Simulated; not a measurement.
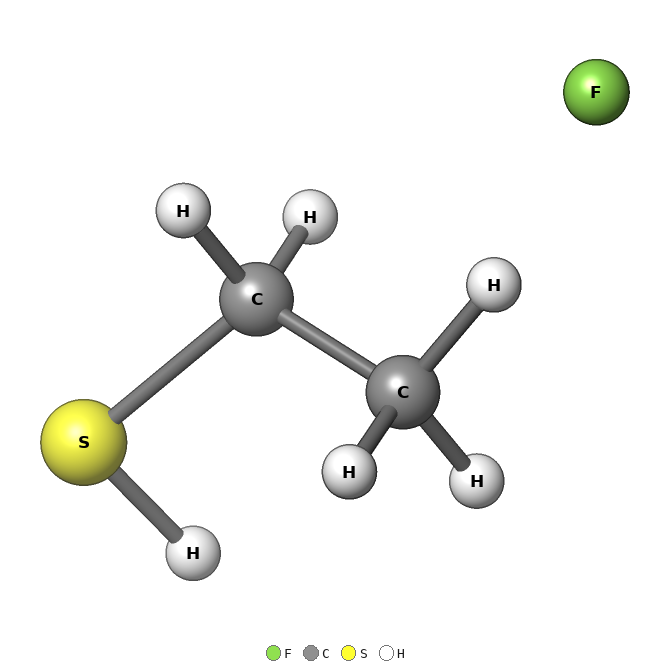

Ball-and-stick drawing of a structure.

Charge −1, singlet. The geometry was computed by an optimisation with PBE0-D4/def2-TZVPD.

Description:

It has 10 atoms: 2 carbon, 6 hydrogen, 1 fluorine and 1 sulfur (C₂H₆FS⁻). Judged by distances it falls into 2 fragments: F, C2H6S. The point group is C1. Coordination: 2 C tetrahedral; 1 S bent.

A run of the PBE0-D4/def2-TZVPD calculation behind this (10 atoms in its input) took 45 s on 4 threads of Arm Neoverse V1. The host was shared, so the time is rough. The program was a development build.
